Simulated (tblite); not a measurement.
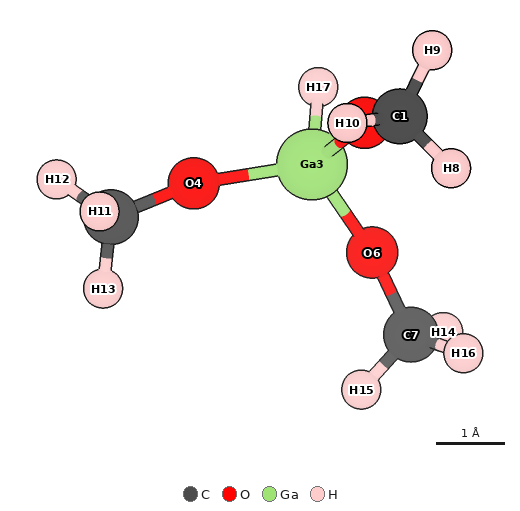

Fig. 1: The input geometry (ball-and-stick view, seen at a tilt; atoms are numbered from 1 in the order of the input). Sticks mark near contacts.

# Frequency calculation of C3H10GaO3 (charge −1)

The run: frequency calculation of C3H10GaO3, charge −1. Method and program: GFN2-xTB harmonic vibrations, gas phase (tblite 0.8.0).

## The input
```
{"job": {"kind": "ir", "xc": "GFN2-xTB", "basis": "xTB"}, "charge": -1, "multiplicity": 1}
C     -0.718663     2.840992    -0.179350
O     -0.552544     1.666827     0.528754
Ga    -0.202035    -0.029536     0.959611
O      1.524252    -0.474999     0.873444
C      2.796683    -0.752756     0.413575
O     -1.315670    -1.224574     0.238703
C     -1.982347    -2.027229    -0.666442
H     -1.422646     2.725225    -1.018531
H     -1.120455     3.626564     0.482082
H      0.231951     3.212233    -0.594417
H      3.245478     0.107830    -0.107299
H      3.456769    -1.008541     1.259305
H      2.808076    -1.605256    -0.283932
H     -2.702596    -2.673671    -0.137940
H     -1.296648    -2.684025    -1.224821
H     -2.547957    -1.436634    -1.404284
H     -0.512908    -0.096200     2.425335
```

The first line tells a small driver script what to run in tblite; the rest is the geometry in Å.

Run on 1 CPU thread, shared host.

Launched with:
```bash
OMP_NUM_THREADS=1 python <driver script> task.json out
```

## Log
```
mode    cm-1     km/mol
  1      45.0      2.65
  2      46.6      3.03
  3      51.1      1.90
  4      55.8      0.73
  5      60.5      0.02
  6      61.5      0.03
  7      70.3      5.61
  8      99.0      5.40
  9      99.8      5.52
 10     164.8     17.86
 11     165.2     18.05
 12     185.2     45.71
 13     345.6     25.53
 14     379.6    119.28
 15     379.8    119.07
 16     603.4     62.97
 17     604.1     62.97
 18    1089.2    318.27
 19    1089.5    320.05
 20    1122.5    111.29
 21    1149.3      0.07
 22    1150.3      1.57
 23    1150.9      1.29
 24    1155.8      1.48
 25    1155.9      1.34
 26    1159.1     11.98
 27    1427.0     27.44
 28    1427.2     27.37
 29    1431.5     10.77
 30    1507.0      0.09
 31    1508.0      1.48
 32    1508.2      1.86
 33    1509.1      0.93
 34    1509.6      0.67
 35    1510.3      1.19
 36    1939.1    148.90
 37    2803.2     88.91
 38    2804.2     65.53
 39    2806.0     99.83
 40    2806.4    172.45
 41    2808.3    170.08
 42    2808.9    178.17
 43    2852.6    177.08
 44    2853.2    170.50
 45    2857.7     93.61
ZPE 324.889  H(298)-E 362.733  G(298)-E 220.868 kJ/mol  S 475.82 J/(mol K)
```

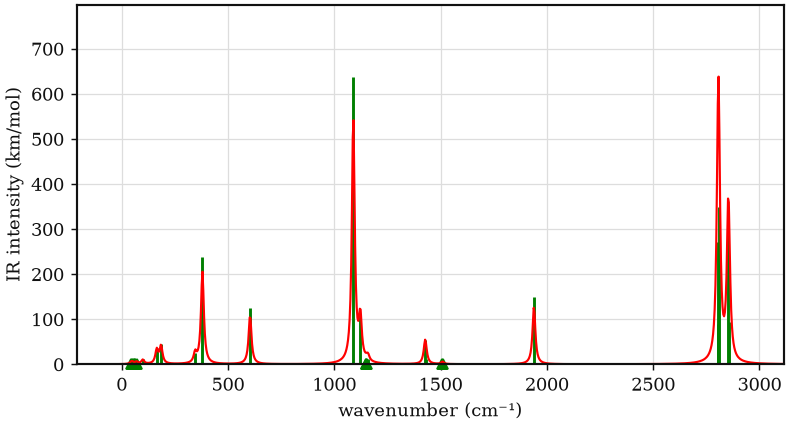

Fig. 2: Harmonic infrared spectrum, unscaled: sticks (degenerate modes added up, dark ones marked on the axis) with a Lorentzian envelope of 16 cm⁻¹ full width, scaled to the tallest stick. 45 modes from 45 to 2858 cm⁻¹, none imaginary. The strongest line is at 1089 cm⁻¹ (638 km/mol).

## Key numbers

- outcome: converged
- total energy: −686.3824 eV
- zero-point energy: 77.6500 kcal/mol
- peak memory: 0.31 GiB

Time and hardware: the GFN2-xTB harmonic vibrations run behind this (17 atoms in its input) took 0.41 s (wall time) on one thread of AMD EPYC 9R45. The machine was shared, so the time is rough.
